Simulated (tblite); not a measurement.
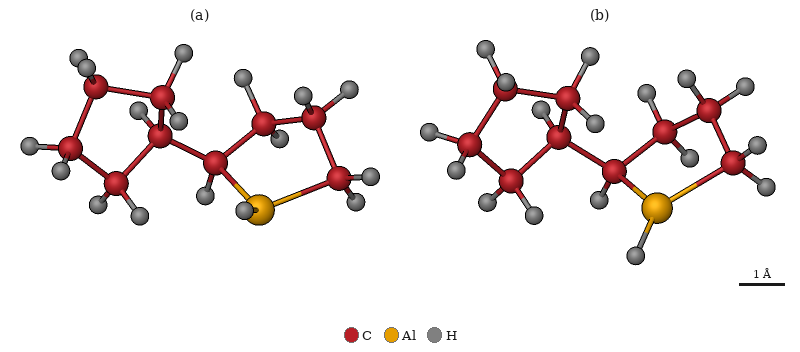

The structure of C₉H₁₇Al before (left) and after (right) a relaxation, at one scale.

The picture is a ball-and-stick view, seen at a tilt.

Method: GFN2-xTB geometry optimisation, gas phase (tblite). 

> Describe what moved and what it gained.

The energy falls by 106.6 kJ/mol in 133 geometry steps. An H atom moves most after the best rigid fit: 1.17 Å. By element the largest moves are H 1.17 Å, C 0.57 Å, Al 0.08 Å. Some distances before and after: C–C 1.453 → 1.533 Å, Al–H 1.621 → 1.543 Å, C–C 1.485 → 1.546 Å, C–H 1.133 → 1.095 Å. Bond angles that change, for instance: C–Al–H 118.3° → 133.4°, Al–C–H 104.7° → 119.3°, Al–C–H 110.4° → 121.8°. Among other motions, torsion angles change about C–C by about 20°. The run took 2.9 s on 1 thread of Arm Neoverse N1, with other jobs on the host.
